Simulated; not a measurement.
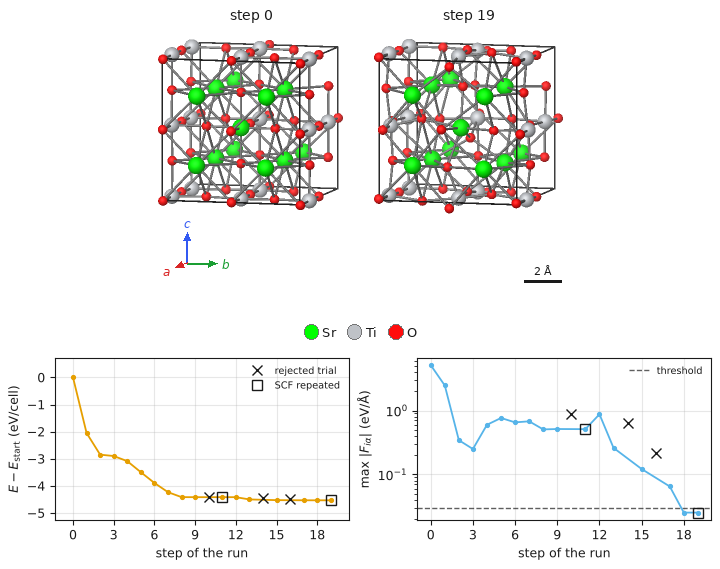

First and last geometry of a relaxation of a defect cell of composition Sr9Ti7O24 (cell charge +2), with the history of the run. Style: ball-and-stick. Shown: the cell of the calculation (origin shifted), from a free direction.

Computed with an electronic-structure code, DFT, PBEsol, PAW, plane waves. Set-up: plane-wave cutoff 420 eV; k-point mesh 1 × 1 × 1; mesh shifted by (0.25, 0.25, 0.25); collinear spin; atoms relaxed in a fixed cell; force threshold 0.03 eV/Å; at most 80 steps.

Question: Read the history and describe the run.

Answer: It converged. The largest move is that of an O atom, 0.88 Å roughly along [−1 0 −3]. By element the largest moves are O 0.88 Å, Sr 0.24 Å, Ti 0.13 Å. The lattice vectors keep their values. Among the contacts that change: O–Sr 2.715 → 3.576 Å, O–Sr 2.766 → 3.533 Å, O–Sr 2.742 → 3.450 Å, O–Sr 2.764 → 3.456 Å. Near contacts open, among them: O–Sr (2.71 → 3.58 Å). Bond angles that change, for instance: Sr–O–Ti 178.2° → 131.7°, Sr–O–Ti 178.7° → 134.7°, Sr–O–Ti 176.9° → 141.4°. After 14 accepted moves (19 points after the start) the energy has fallen by 4.534 eV per cell of the calculation. The largest force component goes from 5.1 to 0.025 eV/Å. The line search rejected the trial steps at points 10, 14, 16 of the run, counted from 0. 2 steps only repeated the SCF at the same geometry.

Limits of the set-up: the periodic images lie only 7.8 Å apart, so the values are limited by the cell's size; the cell is charged, on a uniform background, and energies carry no finite-size correction.

Run time: the run behind this (40 atoms in its input, 3 SCF iterations) took 2.3 min of wall time on 7 threads of Arm Neoverse V2. Command: `dft run in.yaml --threads 7 --pin off --max-ram 13300MiB --runs-dir r --events-out ev --progress --plain`. The host was shared, so the time is rough. The program was a development build.
